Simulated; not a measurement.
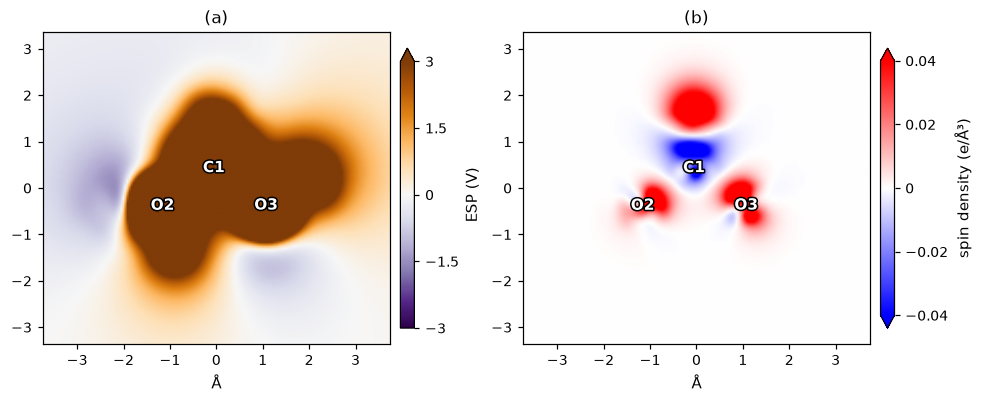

Figure. CH3O3 (SMILES [O]C(O)O) (doublet). (a) electrostatic potential; (b) spin density (α minus β) on the plane of atoms O2, C1 and O3.

Geometry: PBE0-D3(BJ)/def2-SVP.

Method: isolated molecule in a Gaussian basis; Kohn-Sham density functional theory, functional PBE0.

```xyz
7

C    -1.0543    0.0850    0.0936
O    -0.8932   -1.0351   -0.6801
O    -0.3522    1.1231   -0.4997
O    -0.8380   -0.0422    1.4087
H    -0.0299   -0.9536   -1.1059
H    -2.1696    0.2925    0.1439
H    -0.2094    1.7998    0.1729
```

> What do the fields say about this system?

- The plane passes through C and O nuclei.
- The unpaired spin (1 electron) lies mostly on O4 (about 0.8), H6 (about 0.1) and C1 (about 0.1), in electrons by Hirshfeld's partition.
- Outside the dense part of the molecule the potential is most negative (−1.5 V) near O2.

Time and hardware: the run behind this (7 atoms in its input) took 23 s of wall time on one thread of Arm Neoverse V2. The host was shared, and the program was a development build.
